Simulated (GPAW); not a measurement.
# Eigenchannels: CO in line between two Re chains

The transmission of CO in line between two Re chains is taken apart here into eigenchannels, independent ways through the junction (PBE in GPAW, DZP basis). They are numbered by size at each energy, so that one number can stand for different waves at different energies. The atoms stand where they were built, without relaxation. Spin–orbit coupling is left out. Both spins are treated alike.

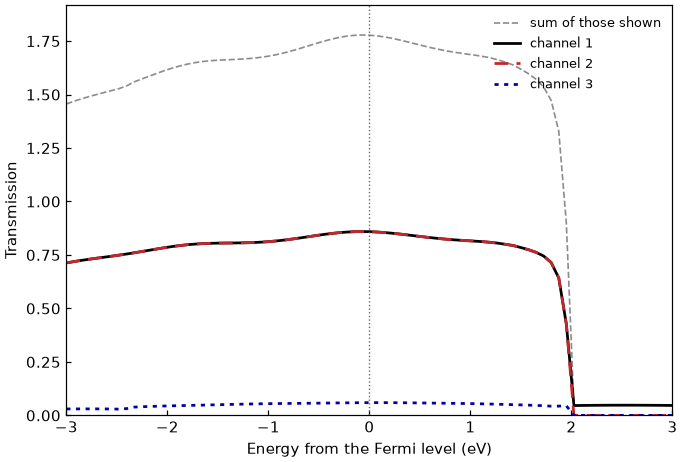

At the Fermi level channel 1, channel 2 and channel 3 pass 0.86, 0.86 and 0.06 of an electron wave for each spin. In this window channel 2 passes more than a tenth only up to 1.95 eV. The leads are straight, evenly spaced chains, which a free chain of such atoms needn't be.

Values given without a source come from calculations.

Run time: 3.7 min on 2 threads of Arm Neoverse V2, shared host (GPAW, transmission, PBE, LCAO, Re14CO, 16 atoms, k-mesh 1×1×3, basis dzp, transverse mesh 1×1).
